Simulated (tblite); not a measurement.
Polarizability calculation of C2H6NSi (charge +1)

C2H6NSi, charge +1, SMILES C#C[SiH2][NH3+], computed with GFN1-xTB, R-SCC (tblite 0.8.0).

The geometry comes from this level: GFN2-xTB.

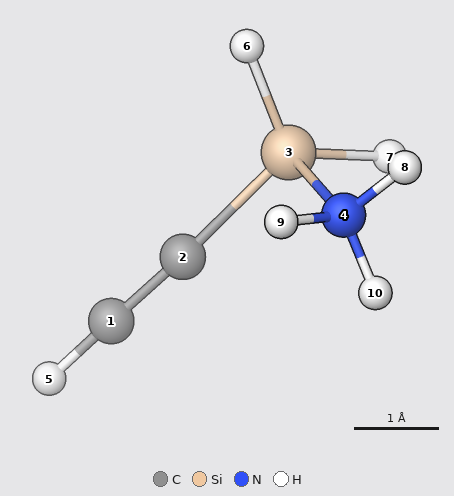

Fig. 1: The structure as given in the input (ball-and-stick view, seen at a tilt; atoms are numbered from 1 in the order of the input).

### The input (run.py)
```python
"""GFN1-xTB finite-field polarizability"""
import json
import numpy as np
from tblite.interface import Calculator
from tblite.library import ffi
from tblite.interface import symbols_to_numbers

symbols = list(map(str, np.loadtxt("start.xyz", skiprows=2, usecols=0, dtype=str, ndmin=1)))
numbers = np.array(symbols_to_numbers(symbols))
positions = np.loadtxt("start.xyz", skiprows=2, usecols=(1, 2, 3), ndmin=2) / 0.5291772

def dipole(field):
    xtb = Calculator("GFN1-xTB", numbers, positions, charge=1, uhf=0)
    xtb.set("verbosity", 0)
    xtb.set("accuracy", 0.01)
    xtb.add("electric-field", ffi.new("double[3]", list(field)))
    return xtb.singlepoint()

F = 0.001  # field step, atomic units
result = dipole([0.0, 0.0, 0.0])
alpha = np.array([(dipole(F * v).get('dipole') - dipole(-F * v).get('dipole')) / (2 * F) for v in np.eye(3)])
print(f"E = {result.get('energy'):.8f} Eh")
print("polarizability tensor (bohr^3)")
for row in alpha:
    print("".join(f"{v:12.4f}" for v in row))
w = np.linalg.eigvalsh((alpha + alpha.T) / 2)
print("principal values", np.round(w, 3), " isotropic %.3f" % w.mean())
out = {k: np.asarray(result.get(k)).tolist() for k in ("energy", "gradient", "charges", "dipole", "orbital-energies", "orbital-occupations")}
out.update(symbols=symbols, positions=(positions * 0.529177210903).tolist(), alpha=alpha.tolist())
json.dump(out, open("results.json", "w"))
```

### File start.xyz
```
10
start geometry
C     -1.722560     1.098510    -1.549220
C     -0.719020     0.819990    -0.941620
Si     0.864410     0.513270    -0.071450
N      0.345510    -1.057670     0.978000
H     -2.611680     1.320730    -2.070940
H      1.187200     1.439950     1.003070
H      1.932120    -0.060810    -0.876000
H      1.109780    -1.397070     1.563720
H     -0.443600    -0.848470     1.591720
H      0.057850    -1.828420     0.372730
```

Run on 1 thread of Intel Xeon @ 2.50GHz (Skylake/Cascade Lake), 189 GiB of memory available, shared host.

Launched with:
```bash
python run.py
```

### Log
```
E = -12.05265662 Eh
polarizability tensor (bohr^3)
     50.4586     -5.4804     12.2415
     -5.4805     33.7303     -4.9347
     12.2415     -4.9347     38.8992
principal values [30.209 32.663 60.216]  isotropic 41.029
```

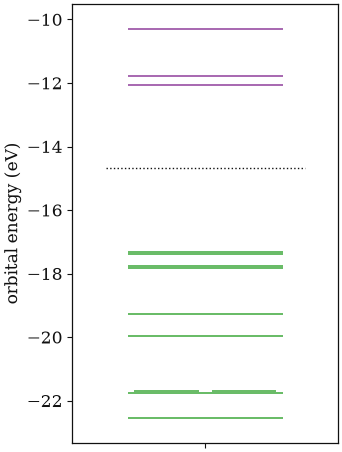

Fig. 2: Orbital energies near the frontier; the dotted line parts filled from empty levels, and levels within 0.02 eV of each other stand side by side. Highest filled −17.32 eV, lowest empty −12.06 eV, 5.26 eV apart.

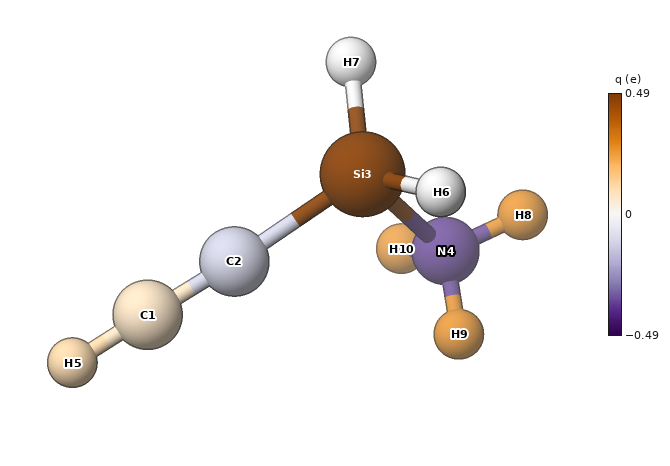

Fig. 3: Mulliken charges, as the colour of each atom (ball-and-stick view, seen at a tilt; atoms are numbered from 1 in the order of the input). By element: C −0.11 to +0.08, Si +0.47, N −0.35 and H −0.01 to +0.27 e.

### Results in brief

```json
{"quantity": "outcome", "value": "converged"}
{"quantity": "total energy", "value": "−12.052657 hartree"}
{"quantity": "basis functions", "value": "33"}
{"quantity": "largest force", "value": "1.530 eV/Å"}
{"quantity": "HOMO", "value": "−17.32 eV"}
{"quantity": "LUMO", "value": "−12.06 eV"}
{"quantity": "peak memory", "value": "0.067 GiB"}
```

Time and hardware: the tblite run behind this (10 atoms in its input) took 0.47 s of wall time on one thread of Intel Xeon at 2.5 GHz (Skylake/Cascade Lake). The machine was shared with other jobs.
